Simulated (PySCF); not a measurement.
**Run report: C5H7N, NMR shielding calculation**

C5H7N (1-methylpyrrole), SMILES Cn1cccc1, computed with GIAO KT2/pcSseg-1 NMR shielding, non-relativistic, IEF-PCM acetonitrile (PySCF 2.14.0).

The geometry comes from this level: GFN2-xTB, MD frame at 10800 fs, 200 K. Figures and captions count atoms from 1; the log counts them from 0 in places.

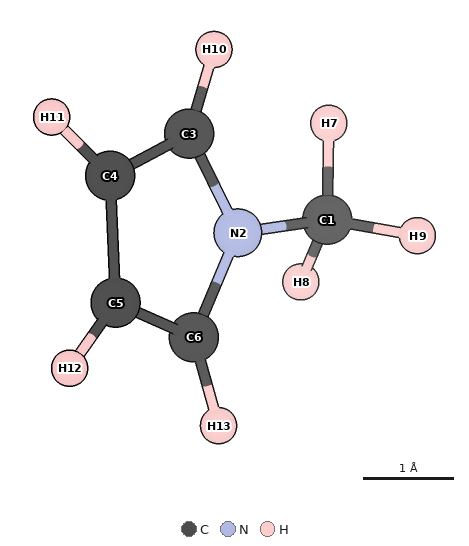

The structure (ball-and-stick view, seen at a tilt; atoms are numbered from 1 in the order of the input).

Input
```
{"job": {"kind": "nmr", "xc": "KT2", "basis": "pcSseg-1", "pop": false, "solvent": "acetonitrile"}, "charge": 0, "multiplicity": 1}
C     -0.801879    -5.011191     0.181624
N     -1.859677    -4.049245     0.473548
C     -2.103257    -3.625562     1.764652
C     -3.113968    -2.746453     1.689808
C     -3.589767    -2.690764     0.359489
C     -2.767592    -3.487586    -0.401392
H     -0.094925    -5.102076     1.069820
H     -0.219364    -4.627547    -0.719168
H     -1.186684    -6.009426     0.037432
H     -1.443527    -3.963273     2.502387
H     -3.449764    -2.174286     2.548474
H     -4.438281    -2.146553    -0.076467
H     -2.815088    -3.669352    -1.443709
```

The first line tells a small driver script what to run in PySCF; the rest is the geometry in Å.

Hardware: 1 CPU thread, shared host.

Run as:
```bash
OMP_NUM_THREADS=1 python <driver script> task.json out
```

Output
```
coarse grid: 10832 points
cycle   1  E = -253.7558278642  dE =  8.224e-01  |g| = 4.742e-01  |ddm| = 3.281e+00
cycle   2  E = -253.6719715544  dE =  8.386e-02  |g| = 7.349e-01  |ddm| = 1.117e+00
cycle   3  E = -253.8138740335  dE = -1.419e-01  |g| = 1.562e-01  |ddm| = 7.705e-01
cycle   4  E = -253.8198700622  dE = -5.996e-03  |g| = 3.344e-02  |ddm| = 1.569e-01
cycle   5  E = -253.8201045130  dE = -2.345e-04  |g| = 1.212e-02  |ddm| = 3.757e-02
cycle   6  E = -253.8201322133  dE = -2.770e-05  |g| = 4.304e-03  |ddm| = 1.038e-02
cycle   7  E = -253.8201365276  dE = -4.314e-06  |g| = 7.148e-04  |ddm| = 3.607e-03
final grid: 104640 points
cycle   8  E = -253.8086993863  dE = -2.014e-04  |g| = 1.238e-02  |ddm| = 6.907e-02
cycle   9  E = -253.8086689552  dE =  3.043e-05  |g| = 1.621e-02  |ddm| = 2.503e-02
cycle  10  E = -253.8087376788  dE = -6.872e-05  |g| = 2.883e-03  |ddm| = 1.590e-02
cycle  11  E = -253.8087393933  dE = -1.714e-06  |g| = 7.900e-04  |ddm| = 2.429e-03
cycle  12  E = -253.8087395174  dE = -1.240e-07  |g| = 2.469e-04  |ddm| = 7.454e-04
cycle  13  E = -253.8087395324  dE = -1.506e-08  |g| = 7.803e-05  |ddm| = 2.835e-04
cycle  14  E = -253.8087395340  dE = -1.590e-09  |g| = 1.471e-05  |ddm| = 7.511e-05
cycle  15  E = -253.8087395341  dE = -5.042e-11  |g| = 5.265e-06  |ddm| = 1.671e-05
```

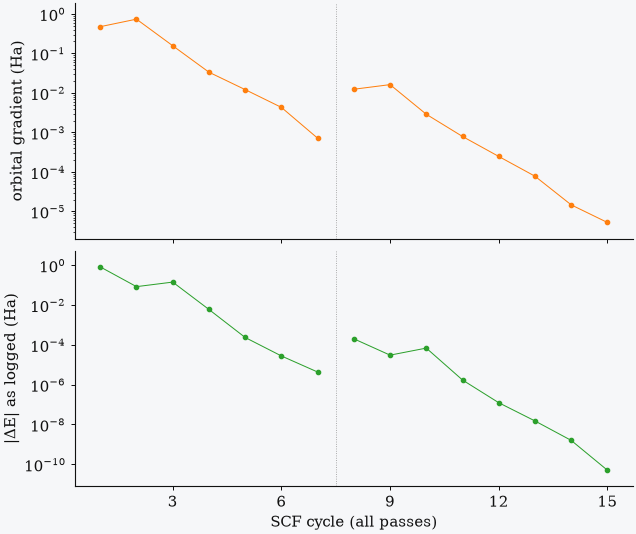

Convergence of the self-consistent field: orbital gradient and size of the energy change against the SCF cycle. The dotted line marks the change from a coarse to the final integration grid. The first 7 cycles use a coarse grid, the final grid takes over at cycle 8, and the field converges after 15 cycles in all.

```
converged SCF energy = -253.8087395341

GIAO shielding tensors (ppm)
atom      isotropic    diamagn.    paramagn.     s11        s22        s33       span
  0 C      141.222     242.875    -101.653    115.214    124.991    183.462     68.248
  1 N       82.113     332.569    -250.456    -11.539     91.613    166.264    177.803
  2 C       65.652     256.224    -190.572      0.963     74.385    121.607    120.645
  3 C       87.709     254.718    -167.009     22.558     76.292    164.277    141.718
  4 C       79.886     254.786    -174.900      5.940     77.543    156.176    150.236
  5 C       66.446     252.152    -185.707     -6.402     68.600    137.139    143.541
  6 H       26.605      28.554      -1.949     22.068     26.175     31.573      9.506
  7 H       26.468      30.552      -4.083     21.671     25.073     32.661     10.989
  8 H       27.606      21.054       6.552     23.511     25.297     34.010     10.499
  9 H       25.281      34.355      -9.074     22.579     25.446     27.818      5.239
 10 H       25.561      31.953      -6.392     22.812     25.205     28.666      5.854
 11 H       24.867      31.684      -6.817     22.409     24.778     27.413      5.004
 12 H       24.605      32.151      -7.545     22.082     25.667     26.066      3.985
```

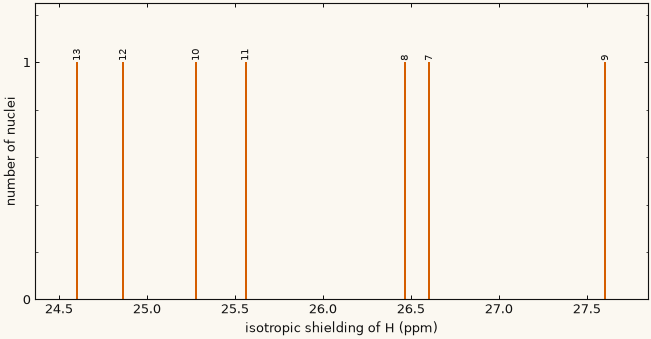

Isotropic shieldings of the hydrogen nuclei in this fixed geometry, labelled by atom number; shielding grows to the right, so chemical shift grows to the left. The least shielded is H13 (24.6 ppm), the most shielded H9 (27.6 ppm).

Key numbers

- outcome: converged
- total energy: −253.808740 hartree
- HOMO: −5.30 eV
- LUMO: −0.03 eV
- dipole moment: 2.93 D
- isotropic shielding, C: 65.7 to 141.2 ppm
- isotropic shielding, N: 82.1 ppm
- isotropic shielding, H: 24.6 to 27.6 ppm
- wall time: 10 s
- peak memory: 0.65 GiB

Hardware used: one thread of Arm Neoverse V1. The machine was shared with other jobs.
